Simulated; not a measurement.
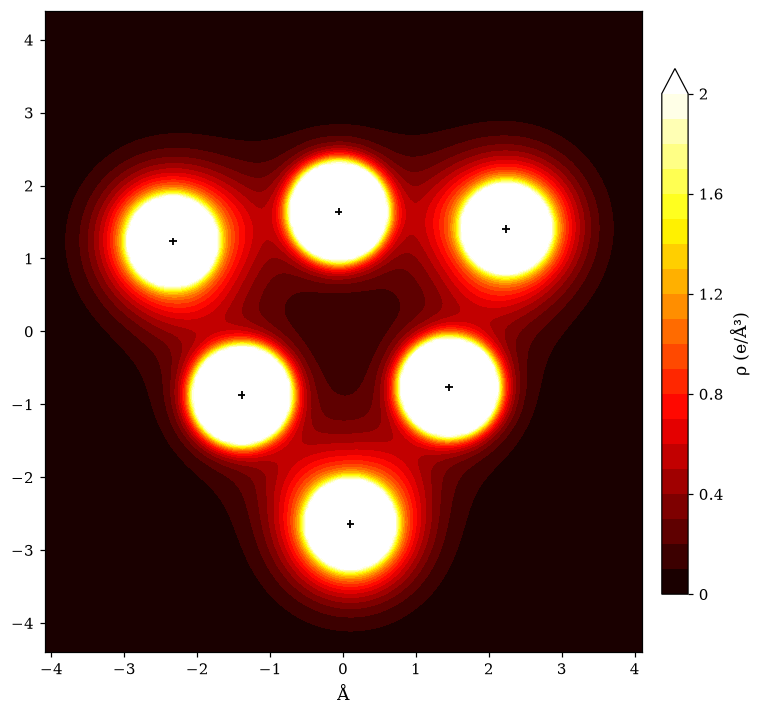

The electron density on a plane through atoms (crosses mark nuclei in the plane).

Computed with RKS PBE0-D4/def2-TZVP.

Candidates:
A. Se3Zn3
B. C3H5CuN2S
C. C8H10Ni

**Which system is this?**

Candidate A: Se3Zn3 on the molecular plane, which holds Zn and Se. Zn–Se (2.31 Å): the density is about 0.57 e/Å³ at the midpoint.

Time and hardware: 3 timed runs behind this (PBE0-D4/def2-TZVP single point) took 9.5 to 23 s of wall time each, on 4 threads of Arm Neoverse N1 or Arm Neoverse V2. Shared hosts; development build.
